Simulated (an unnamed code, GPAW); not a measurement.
## 1T-PdTe2 monolayer: simulated STM images

What would a tunnelling microscope show on 1T-PdTe2 monolayer?

Method: unnamed-code plane waves; layer without images along its normal, relaxation of atoms and in-plane cell, in the first sound run; inputs show where later runs differ, in GPAW 26.7.0 and the unnamed code.

### Step 1. The starting structure

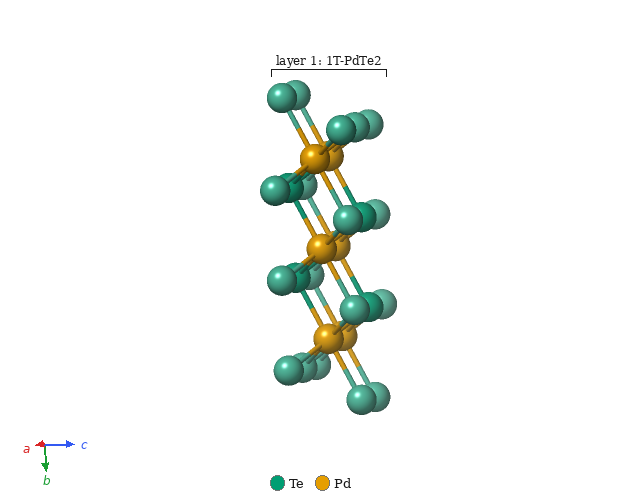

Start, viewed from the side, with the c axis across the page; tellurium teal, palladium orange. 1×2×1 cells are drawn. Some periodic images of atoms are drawn too.

The cell holds 3 atoms: 2 Te and 1 Pd. Its edges and angles: a = 4.030 Å, b = 4.030 Å, c = 18.541 Å, α = 90.0°, β = 90.0°, γ = 120.0°. Vacuum lies along c.

### Step 2. Relaxation

Forces are removed first; all later runs use this geometry.

The input, input.yaml:

```yaml
crystal:
  lattice:
    - [4.03, 0.0, 0.0]
    - [-2.015, 3.4900823773, 0.0]
    - [0.0, 0.0, 18.5409979678]
  atoms:
    - { symbol: Te, position: [0.6666666667, 0.3333333333, 0.4314762352] }
    - { symbol: Pd, position: [0.0, 0.0, 0.5] }
    - { symbol: Te, position: [0.3333333333, 0.6666666667, 0.5685237648] }
  periodic: [true, true, false]
kpoints:
  mp_grid: { grid: [9, 9, 1] }
hamiltonian:
  xc: pbe
scf:
  occupations: { method: fermi_dirac, width: 0.05 }
relax:
  f_tol: 0.01
  max_steps: 90
  cell: {}
```

Run with:

```sh
> dft run input.yaml --threads 4 --pin off --max-ram 8192MiB --backend cpu --events-out ev --progress --plain --runs-dir out
```

Numbers of over 12 decimals in the logs are rounded to 6 here.

What it wrote:

```text
Warning: crystal.periodic: the lattice vector that does not repeat stood 0.000° off the slab's normal, 18.541 Å along it as the deck builds it. The run solves the slab on a vector along the normal, 28.882 Å long, with every atom where it was (on the deck's vector they left 16.00 Å outside them, and the widest stretch free of ions among them is 1.27 Å). A fractional position that the run reports is one of the run's ce [...]
crystal.periodic: the lattice vector that does not repeat stood 0.000° off the slab's normal, 18.541 Å along it as the deck builds it. The run solves the slab on a vector along the normal, 28.882 Å long, with every atom where it was (on the deck's vector they left 16.00 Å outside them, and the widest stretch free of ions among them is 1.27 Å). A fractional position that the run reports is one of the run's cell, which [...]
Engine: dft, x86_64-unknown-linux-gnu
Pseudopotentials: kind: paw
Pseudopotential: Te, paw, valence charge 16, recommended cutoff 420 eV (normal), Te.paw
Pseudopotential: Pd, paw, valence charge 18, recommended cutoff 420 eV (normal), Pd.paw
Functional definition: PBE
  parameter kappa = 0.804
  parameter beta = 0.066725
  exchange = pbe_x(kappa = kappa, mu = beta*pi^2/3)
  correlation = pbe_c(beta = beta)
Crystal: 3 atoms, lattice volume = 406.226 Å³
Basis set: ecut = 420 eV, 7981 PW (Γ), exchange–correlation on 54×54×400 points (8 copies of the dense FFT grid, shifted against one another)
Bands: 30, of which v1, the nominal top of the filled ones, is band 25 counted from 1 (24 counted from 0)
Symmetry: 12 space group operations
Space group: P-3m1 (ITA 164), of the structure as read, at distance tolerance 7.4e-5 Å
k-points: 12 of 81
Non-local potential: Te, projectors of the file, l = 0: 2, l = 1: 2, l = 2: 2, l = 3: 2
Non-local potential: Pd, projectors of the file, l = 0: 2, l = 1: 2, l = 2: 2, l = 3: 1
PAW form: soft (Blöchl's): semilocal exchange-correlation on the pseudo side does not see the compensation charge
PAW one-centre angular grid: Te, 590 points (default); XC on 64 Gauss nodes
PAW one-centre angular grid: Pd, 590 points (default); XC on 64 Gauss nodes
Initial density: superposition of atomic densities (neutral atoms: chi_scale 0, normalization atom), corrected by the library's trained network
Initial wavefunctions: pseudopotential atomic-orbital guess
Functional: x = pbe(κ = 0.804, μ = 0.219515), c = pbe(β = 0.066725)
SCF iter   1: F=—  HF=-20933.388202 eV  |F-HF|=—  |Δ(HF+E_count)|=         —  Δρ=1.66e-3  dr2=1.61e-2  ethr=1.77e-3  ⟨swp⟩=16.2  Hψ=2693  notcnv=0
preconditioner: auto → LDOS  [insulator: Δε(μ)=0.321 eV  Ē_g=8.323 eV  σ=0.050 eV  W_gap=0.92  n_scr=58 (ndim 8)  ℏωp=8.6 eV  f_vac=0.773  D(μ)=0.26/eV (n_scr^D=2)  ε∞_Penn≈2.1  β→1.0]
SCF iter   2: F=—  HF=-20933.392241 eV  |F-HF|=—  |Δ(HF+E_count)|=   4.04e-3  Δρ=3.01e-3  dr2=5.72e-2  ethr=3.22e-5  ⟨swp⟩=4.2  Hψ=1084  notcnv=0  defer=1
SCF iter   3: F=—  HF=-20933.384126 eV  |F-HF|=—  |Δ(HF+E_count)|=   8.11e-3  Δρ=4.36e-4  dr2=9.51e-4  ethr=3.22e-5  ⟨swp⟩=2.8  Hψ=780  notcnv=0  defer=1
SCF iter   4: F=—  HF=-20933.383935 eV  |F-HF|=—  |Δ(HF+E_count)|=   1.91e-4  Δρ=9.04e-5  dr2=3.76e-5  ethr=1.90e-6  ⟨swp⟩=3.8  Hψ=733  notcnv=0  defer=1
SCF iter   5: F=—  HF=-20933.383892 eV  |F-HF|=—  |Δ(HF+E_count)|=   4.38e-5  Δρ=1.59e-5  dr2=1.31e-6  ethr=7.52e-8  ⟨swp⟩=3.7  Hψ=791  notcnv=0  defer=1
SCF iter   6: F=-20933.383893 eV  HF=-20933.383892 eV  |F-HF|=1.25e-7  |Δ(HF+E_count)|=   7.17e-7  Δρ=3.62e-6  dr2=7.19e-8  ethr=2.00e-10  ⟨swp⟩=6.0  Hψ=2140  notcnv=0
SCF 1 converged in 6 iterations: F = -20933.383893 eV  dr2 = 7.19e-8
  greatest PAW one-centre occupation: 0.999 electrons in one spin orbital (limit 2), on the Pd atom at site 1 (counted from 0), in its partial waves of l = 0
relax step   1: F+E_penalty+E_count = -20933.38389252 eV  Δ(F+E_penalty+E_count) = +0.000e0 eV  max|allowed force component| = 1.021e0 eV/Å  Δτ_max = 0.0000 Å  P = +2.634 N/m  Ω = 406.226 Å³  fix = [c, alpha, beta]  reactions: c +0.000 N/m  (6 SCF iters, dr2 threshold 1.00e-7 eV, accepted)
Crystal: 3 atoms, lattice volume = 409.334 Å³
Basis set: ecut = 420 eV, 8053 PW (Γ), exchange–correlation on 54×54×400 points (8 copies of the dense FFT grid, shifted against one another)
Initial density: handed on by an earlier stage of this run
Initial wavefunctions: those handed on with the density
iter 1 solved again at ethr=7.41e-5 eV; its pass at ethr=3.10e-3 eV (dr2=3.70e-2 eV) is discarded
SCF iter   1: F=—  HF=-20933.423288 eV  |F-HF|=—  |Δ(HF+E_count)|=         —  Δρ=4.06e-3  dr2=3.80e-2  ethr=7.41e-5  ⟨swp⟩=2.9  Hψ=2662  notcnv=0
preconditioner: auto → LDOS  [metal: Δε(μ)=0.127 eV  Ē_g=7.848 eV  σ=0.050 eV  W_gap=0.47  n_scr=58 (ndim 8)  ℏωp=8.6 eV  f_vac=0.759  D(μ)=0.82/eV (n_scr^D=4)  β→1.0]
SCF iter   2: F=—  HF=-20933.430513 eV  |F-HF|=—  |Δ(HF+E_count)|=   7.22e-3  Δρ=2.30e-3  dr2=5.27e-2  ethr=7.41e-5  ⟨swp⟩=4.1  Hψ=914  notcnv=0
SCF iter   3: F=—  HF=-20933.422484 eV  |F-HF|=—  |Δ(HF+E_count)|=   8.03e-3  Δρ=1.08e-3  dr2=9.96e-3  ethr=7.41e-5  ⟨swp⟩=4.4  Hψ=806  notcnv=0  defer=1
SCF iter   4: F=—  HF=-20933.421389 eV  |F-HF|=—  |Δ(HF+E_count)|=   1.10e-3  Δρ=2.20e-4  dr2=5.11e-4  ethr=1.99e-5  ⟨swp⟩=2.6  Hψ=587  notcnv=0  defer=1
SCF iter   5: F=—  HF=-20933.421281 eV  |F-HF|=—  |Δ(HF+E_count)|=   1.08e-4  Δρ=7.21e-5  dr2=2.88e-5  ethr=1.02e-6  ⟨swp⟩=3.1  Hψ=675  notcnv=0  defer=1
SCF iter   6: F=—  HF=-20933.421261 eV  |F-HF|=—  |Δ(HF+E_count)|=   2.08e-5  Δρ=1.30e-5  dr2=6.39e-7  ethr=5.75e-8  ⟨swp⟩=2.8  Hψ=651  notcnv=0  defer=1
SCF iter   7: F=-20933.421262 eV  HF=-20933.421262 eV  |F-HF|=6.27e-8  |Δ(HF+E_count)|=   1.11e-6  Δρ=2.92e-6  dr2=2.62e-8  ethr=6.00e-10  ⟨swp⟩=6.9  Hψ=1556  notcnv=0
SCF 2 converged in 7 iterations: F = -20933.421262 eV  dr2 = 2.62e-8
relax step   2: F+E_penalty+E_count = -20933.42126174 eV  Δ(F+E_penalty+E_count) = -3.737e-2 eV  max|allowed force component| = 6.949e-1 eV/Å  Δτ_max = 0.1949 Å  P = -2.065 N/m  Ω = 409.334 Å³  energy of the carried Pulay correction = -1.399e-4 eV  fix = [c, alpha, beta]  reactions: c -0.000 N/m  (7 SCF iters, dr2 threshold 3.00e-7 eV, accepted)
Crystal: 3 atoms, lattice volume = 406.770 Å³
iter 1 solved again at ethr=2.07e-5 eV; its pass at ethr=3.10e-3 eV (dr2=1.03e-2 eV) is discarded
SCF iter   1: F=—  HF=-20933.490888 eV  |F-HF|=—  |Δ(HF+E_count)|=         —  Δρ=1.64e-3  dr2=7.71e-3  ethr=2.07e-5  ⟨swp⟩=3.7  Hψ=2522  notcnv=0
preconditioner: auto → LDOS  [insulator: Δε(μ)=0.247 eV  Ē_g=8.030 eV  σ=0.050 eV  W_gap=0.82  n_scr=58 (ndim 8)  ℏωp=8.6 eV  f_vac=0.766  D(μ)=0.29/eV (n_scr^D=2)  ε∞_Penn≈2.2  β→1.0]
SCF iter   2: F=—  HF=-20933.492205 eV  |F-HF|=—  |Δ(HF+E_count)|=   1.32e-3  Δρ=1.37e-3  dr2=1.49e-2  ethr=1.54e-5  ⟨swp⟩=2.8  Hψ=743  notcnv=0
SCF iter   3: F=—  HF=-20933.490201 eV  |F-HF|=—  |Δ(HF+E_count)|=   2.00e-3  Δρ=4.90e-4  dr2=1.51e-3  ethr=1.54e-5  ⟨swp⟩=4.1  Hψ=882  notcnv=0
SCF iter   4: F=—  HF=-20933.490042 eV  |F-HF|=—  |Δ(HF+E_count)|=   1.59e-4  Δρ=6.33e-5  dr2=3.33e-5  ethr=3.02e-6  ⟨swp⟩=2.6  Hψ=521  notcnv=0
SCF iter   5: F=—  HF=-20933.490013 eV  |F-HF|=—  |Δ(HF+E_count)|=   2.91e-5  Δρ=3.81e-5  dr2=6.90e-6  ethr=6.65e-8  ⟨swp⟩=4.2  Hψ=902  notcnv=0
SCF iter   6: F=—  HF=-20933.490013 eV  |F-HF|=—  |Δ(HF+E_count)|=   5.72e-8  Δρ=9.06e-6  dr2=3.90e-7  ethr=1.38e-8  ⟨swp⟩=2.3  Hψ=467  notcnv=0
SCF iter   7: F=-20933.490013 eV  HF=-20933.490013 eV  |F-HF|=2.91e-9  |Δ(HF+E_count)|=   1.79e-7  Δρ=2.51e-6  dr2=2.36e-8  ethr=6.00e-10  ⟨swp⟩=6.7  Hψ=1492  notcnv=0
SCF 3 converged in 7 iterations: F = -20933.490013 eV  dr2 = 2.36e-8
relax step   3: F+E_penalty+E_count = -20933.49001308 eV  Δ(F+E_penalty+E_count) = -6.875e-2 eV  max|allowed force component| = 9.939e-2 eV/Å  Δτ_max = 0.0754 Å  P = -0.358 N/m  Ω = 406.770 Å³  energy of the carried Pulay correction = -2.458e-5 eV  fix = [c, alpha, beta]  reactions: c -0.000 N/m  (7 SCF iters, dr2 threshold 3.00e-7 eV, accepted)
[...]
relax step   4: F+E_penalty+E_count = -20933.49137856 eV  Δ(F+E_penalty+E_count) = -1.365e-3 eV  max|allowed force component| = 1.547e-2 eV/Å  Δτ_max = 0.0112 Å  P = +0.007 N/m  Ω = 405.801 Å³  energy of the carried Pulay correction = +1.924e-5 eV  fix = [c, alpha, beta]  reactions: c +0.000 N/m  (5 SCF iters, dr2 threshold 3.00e-7 eV, accepted)
[...]
relax step   5: F+E_penalty+E_count = -20933.49142574 eV  Δ(F+E_penalty+E_count) = -4.718e-5 eV  max|allowed force component| = 1.112e-3 eV/Å  Δτ_max = 0.0022 Å  P = -0.015 N/m  Ω = 405.611 Å³  energy of the carried Pulay correction = +2.785e-5 eV  fix = [c, alpha, beta]  reactions: c -0.000 N/m  (5 SCF iters, dr2 threshold 1.50e-8 eV, accepted)
Initial wavefunctions: pseudopotential atomic-orbital guess (no wavefunctions were taken with the density)
iter 1 solved again at ethr=2.75e-6 eV; its pass at ethr=3.10e-3 eV (dr2=1.37e-3 eV) is discarded
SCF iter   1: F=—  HF=-20933.491401 eV  |F-HF|=—  |Δ(HF+E_count)|=         —  Δρ=7.54e-6  dr2=1.64e-7  ethr=2.75e-6  ⟨swp⟩=5.0  Hψ=3679  notcnv=0
eigensolver tolerance schedule: the retry pair's looser diagonalisation over-reported the residual by 8407.48 of it (diagonalisation noise at an unbounded share of the residual, at the tolerance the schedule requests for it); recorded, not acted on — ethr = c·dr2/N_el stays at c = 1.0e-1
SCF iter   2: F=—  HF=-20933.491393 eV  |F-HF|=—  |Δ(HF+E_count)|=   7.55e-6  Δρ=1.66e-5  dr2=1.07e-6  ethr=3.27e-10  ⟨swp⟩=5.2  Hψ=1221  notcnv=0
SCF iter   3: F=—  HF=-20933.491393 eV  |F-HF|=—  |Δ(HF+E_count)|=   5.17e-8  Δρ=4.33e-6  dr2=4.18e-8  ethr=3.27e-10  ⟨swp⟩=2.6  Hψ=682  notcnv=0
SCF iter   4: F=—  HF=-20933.491393 eV  |F-HF|=—  |Δ(HF+E_count)|=   1.11e-9  Δρ=3.05e-6  dr2=2.41e-8  ethr=8.36e-11  ⟨swp⟩=2.2  Hψ=465  notcnv=0
SCF iter   5: F=—  HF=-20933.491393 eV  |F-HF|=—  |Δ(HF+E_count)|=   5.18e-9  Δρ=1.58e-7  dr2=1.35e-10  ethr=4.83e-11  ⟨swp⟩=3.2  Hψ=748  notcnv=0
SCF iter   6: F=—  HF=-20933.491393 eV  |F-HF|=—  |Δ(HF+E_count)|=  7.28e-12  Δρ=3.61e-7  dr2=3.25e-10  ethr=1.00e-12  ⟨swp⟩=3.2  Hψ=818  notcnv=0
SCF iter   7: F=-20933.491393 eV  HF=-20933.491393 eV  |F-HF|=4.37e-11  |Δ(HF+E_count)|=  3.64e-11  Δρ=4.74e-8  dr2=4.51e-12  ethr=1.00e-12  ⟨swp⟩=7.8  Hψ=2508  notcnv=0
SCF 6 converged in 7 iterations: F = -20933.491393 eV  dr2 = 4.51e-12
relax step   6: F+E_penalty+E_count = -20933.49139301 eV  Δ(F+E_penalty+E_count) = +3.273e-5 eV  max|allowed force component| = 1.116e-3 eV/Å  Δτ_max = 0.0000 Å  P = -0.015 N/m  Ω = 405.611 Å³  fix = [c, alpha, beta]  reactions: c -0.000 N/m  stress off target by 1.53e-2 N/m on what of the cell is left free  SCF on the basis re-selected at this cell (its energy is not comparable with the rows above)  (7 SCF iters)
basis re-selected at this cell: Δ(F+E_penalty+E_count) = +3.273e-5 eV, ΔP = -0.000 N/m vs the last step (what re-selecting the basis moved, of the pressure what is left beyond the Pulay correction that the steps carried, after the strain that the cell walked since its last selection, with what the two solves' SCF thresholds leave and, on support functions, any second-order correction that the steps lacked; it is no m [...]
SCF converged after 7 iterations
Free energy (F): -20933.491393 eV
Harris-Foulkes:  -20933.491393 eV  (|F-HF|=4.37e-11)
Internal energy: -20933.488423 eV  (E = F + TS)
E sigma→0 (E₀):  -20933.489908 eV
Entropy (-TS):   -0.002970 eV (-0.990 meV/atom)
Fermi energy:    -4.524277 eV
--- Per-component energies (eV) ---
  E_band       = -1549.666863
  E_kinetic    = 873.251786
  E_local      = -98727.528096  (includes V_loc(G=0)·N_el)
  E_nonlocal   = -404.569721
  E_hartree    = 49108.673733
  E_xc         = -416.675700
  E_vxc        = -419.085396  (∫ρ·V_xc dr)
  E_paw        = -13074.677671  (= ΣΔE_a)
  E_vpaw       = -1089.083027  (= ΣTr[D̂ρ^β])
  E_aug_tail   = -0.000166  (compensation charges beyond the density's cutoff)
  E_ewald      = 41708.037413
  E_smearing   = -0.002970  (= −TS)
  E_closure    = 0.000000  (closes the sum)
  Σ components = -20933.491393   (vs F -20933.491393, Δ=0.00e0)
--- Forces (eV/Å), atoms counted from 1 ---
  atom   1  Te     0.00000000    -0.00000000    -0.00111632
  atom   2  Pd     0.00000000    -0.00000000     0.00000000
  atom   3  Te     0.00000000     0.00000000     0.00111632
  max |Σ_I F_I| component: 1.45e-19 eV/Å
--- 2D stress c σ (N/m, compression-positive) ---
       -0.015259      -0.000000      -0.000000
       -0.000000      -0.015259      -0.000000
       -0.000000      -0.000000      -0.000000
  P = ½ c Tr σ = -0.0153 N/m
--- Relaxed structure (5 steps of the walk, 5 accepted, 1 SCFs on fresh bases) ---
  F+E_penalty+E_count = -20933.49139301 eV   max|allowed force component| = 1.116e-3 eV/Å   (the final SCF, on the basis selected at the relaxed cell)
  cell:  # Å, volume = 405.6105 Å³
    - [4.026945, 0.0, 0]
    - [-2.013472, 3.487437, 0]
    - [0, 0, 28.881996]
  atoms:
    - { symbol: Te, position: [0.666667, 0.333333, 0.273163] }
    - { symbol: Pd, position: [0, 0, 0.320978] }
    - { symbol: Te, position: [0.333333, 0.666667, 0.368794] }
```

Elapsed: 9.1 s, on 4 threads of Intel Xeon Platinum 8488C (Sapphire Rapids), shared host; peak memory 0.82 GiB; 33 s of CPU time.

Relaxation path:

```csv
step,energy less that of the first step (eV),largest force component (eV/Å),volume (Å³)
1,0.0000,1.0210,406.23
2,-0.0374,0.6949,409.33
3,-0.1061,0.0994,406.77
4,-0.1075,0.0155,405.80
5,-0.1075,0.0011,405.61
6*,-0.1075,0.0011,405.61
```

Relaxation steps marked * repeat the geometry before them on a plane-wave basis chosen anew for their cell, so energy and pressure can jump there.

The run keeps the 12 symmetry operations that it works with, so distortions that break them were not tested.

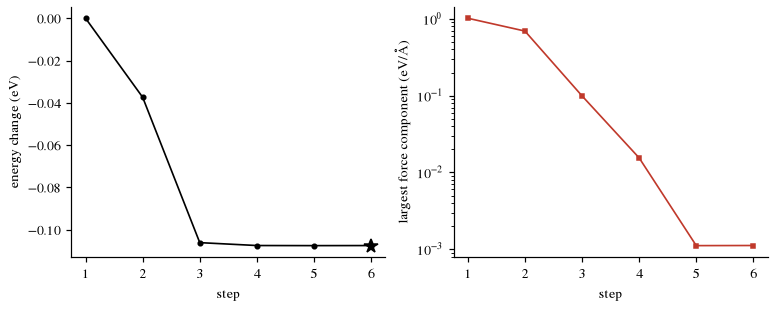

Energy and largest force along the relaxation. Stars mark steps on a basis chosen anew.

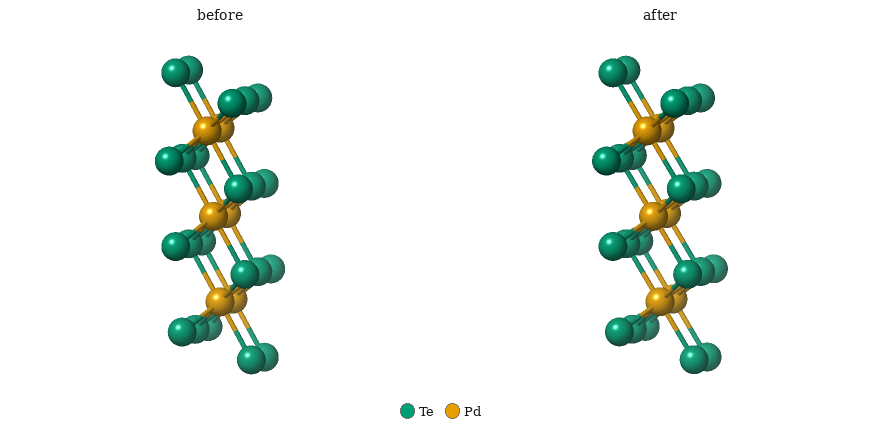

The structure before and after the relaxation, drawn at the same scale.

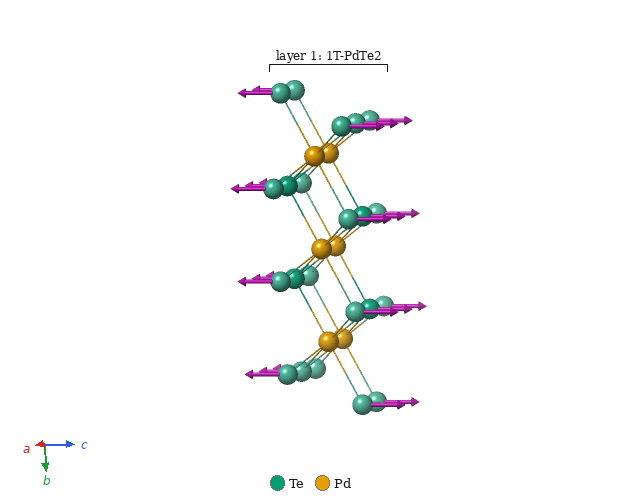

Displacements in the relaxation, exaggerated, measured against the changing cell; the longest in the cell stands for 0.11 Å. 1×2×1 cells are drawn. Some periodic images of atoms are drawn too.

```csv
cell as run,before,after,change
a (Å),4.030,4.027,-0.1 %
b (Å),4.030,4.027,-0.1 %
```

The atoms that moved most (Å, along periodic axes as changes of fractional coordinates times the final cell, across vacuum about the mean position):

```csv
atom,dx,dy,dz,length
Te3,0.000,0.000,0.111,0.111
Te1,0.000,0.000,-0.111,0.111
```

The relaxed structure:

```cif
data_structure
_symmetry_space_group_name_H-M 'P 1'
_symmetry_Int_Tables_number 1
_cell_length_a 4.0269
_cell_length_b 4.0269
_cell_length_c 28.8820
_cell_angle_alpha 90.000
_cell_angle_beta 90.000
_cell_angle_gamma 120.000
_cell_volume 405.61
loop_
_atom_site_label
_atom_site_type_symbol
_atom_site_fract_x
_atom_site_fract_y
_atom_site_fract_z
_atom_site_occupancy
Te1 Te 0.66667 0.33333 0.27316 1
Pd2 Pd 0.00000 0.00000 0.32098 1
Te3 Te 0.33333 0.66667 0.36879 1
```

Numbers from this step:

| Quantity | Value |
| --- | --- |
| free energy | -20933.4914 eV |
| smearing term TS | 0.002970 eV |
| gap by band count | 0.2497 eV |
| symmetry operations | 12 |

The relaxation lowered the energy of the cell by 0.108 eV.

[end of part 1 of 3]

[Logs are printed without paths, hosts, clocks, repeated set-up lines and the standing remarks that a program may print on its own settings, such as how far it seeks lower states.]

[Hosts, paths, dates, database ids (printed as entryN), source tags and the programs' standing remarks are cut or masked in the printed files.]
